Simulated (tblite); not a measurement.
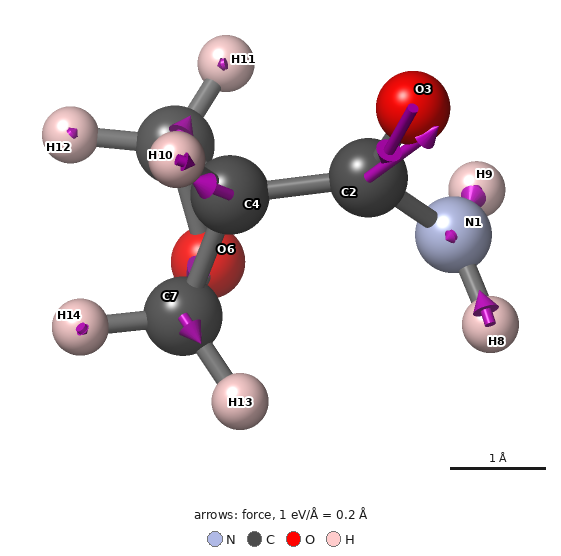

Starting geometry of C$_{4}$H$_{7}$NO$_{2}$ with the computed forces as purple arrows. The picture is a ball-and-stick view, seen face on.

Computed with GFN2-xTB geometry optimisation, gas phase (tblite). 

Is this structure relaxed? If not, where do the atoms go?

Answer. It isn't relaxed: the largest force vector, on a C atom, is 5.82 eV/Å. The final displacements have little in common with the starting forces (cosine between the two patterns 0.26). The largest move after the best rigid fit is that of an H atom, 1.17 Å. Largest moves by element: H 1.17 Å, O 0.45 Å, C 0.18 Å, N 0.17 Å. Among the contacts that change: C–O 1.296 → 1.209 Å, C–N 1.436 → 1.351 Å, C–C 1.466 → 1.519 Å, H–N 1.052 → 1.006 Å. Among the angles between lasting bonds that change: N–C–C 123.3° → 114.2°, C–C–H 115.4° → 108.8°, O–C–C 117.0° → 122.7°. Groups turn about C–N by about 90°, C–O by about 25°, C–C by about 20°. The energy falls by 200.0 kJ/mol in 80 geometry steps. Cost: 0.6 s on 1 thread of Arm Neoverse N1, with other jobs on the host.
